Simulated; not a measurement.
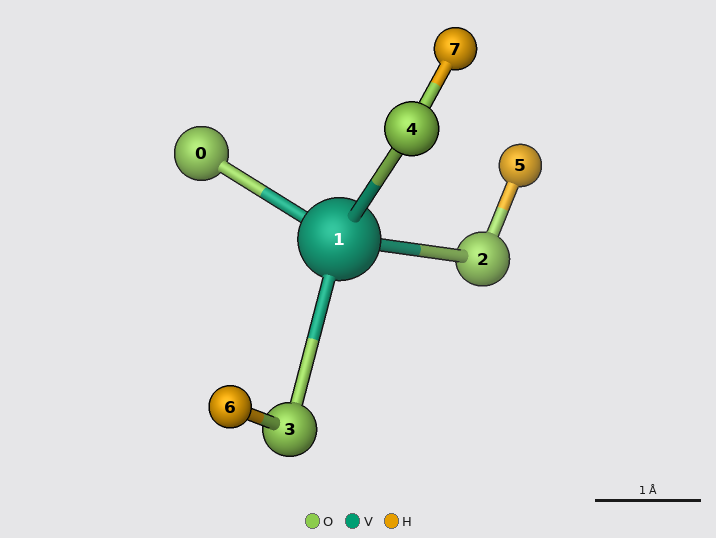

Starting geometry of the run. Atoms are numbered from 0, in the order of the input.

Input file:

```yaml
crystal:
  periodic: [false, false, false]
  atoms:
    - {symbol: O, position_ang: [-1.591800, 0.589400, 0.894500]}
    - {symbol: V, position_ang: [-0.144900, 0.255100, 0.046900]}
    - {symbol: O, position_ang: [1.316700, 0.289400, 1.316900]}
    - {symbol: O, position_ang: [0.252800, 1.604600, -1.363600]}
    - {symbol: O, position_ang: [-0.271000, -1.536700, -0.780300]}
    - {symbol: H, position_ang: [1.211100, -0.501900, 1.888500]}
    - {symbol: H, position_ang: [-0.456500, 1.378000, -2.059400]}
    - {symbol: H, position_ang: [-0.224200, -2.134900, 0.000700]}
basis:
  gaussian: {orbitals: def2-SVP}
hamiltonian: {xc: pbe, dispersion: d4}
relax: {f_tol: 0.03, max_steps: 200}
```

Command:

```sh
dft run in.yaml --threads 4 --pin off --events-out ev --progress --plain --max-ram 10444MiB
```

Output (its end):

```
1128 factors; their error is unknown
mean field -33906.12558165 eV, -1246.0271327284 hartree, gradient 1.8e-5 eV, S^2 0.000000; 1 other end points of the search recorded, 0 dependent functions left out
the calculation of the forces begins
reference -33906.12567694 eV, -1246.0271362301 hartree; 29, 29 occupied and 73, 73 virtual orbitals, 1128 factors
Total energy: -33906.27612691 eV, -1246.0326651644 hartree
Atom 0 at    -1.347492     0.293871     0.734484 Å, force     0.001631    -0.000688    -0.001085 eV/Å
Atom 1 at     0.009000    -0.004681    -0.005995 Å, force     0.000085    -0.003660     0.000091 eV/Å
Atom 2 at     1.355668     0.175397     1.136876 Å, force    -0.001048     0.000295    -0.001427 eV/Å
Atom 3 at     0.211496     1.137377    -1.350028 Å, force     0.000772    -0.001138     0.001217 eV/Å
Atom 4 at    -0.017525    -1.664627    -0.635367 Å, force     0.000376     0.001116     0.000588 eV/Å
Atom 5 at     1.165634     0.419245     2.062474 Å, force     0.000149     0.002350     0.000489 eV/Å
Atom 6 at    -0.479334     1.806343    -1.515945 Å, force    -0.000525     0.001445     0.000855 eV/Å
Atom 7 at    -0.805246    -2.219925    -0.482300 Å, force    -0.001439     0.000280    -0.000728 eV/Å
Dipole moment:    -0.335050     0.071313     0.183280 e Å
```

A run of the calculation behind this (8 atoms in its input) took 9.5 s of wall time on 4 threads of Arm Neoverse V2. The host was shared with other jobs. The program was a development build.
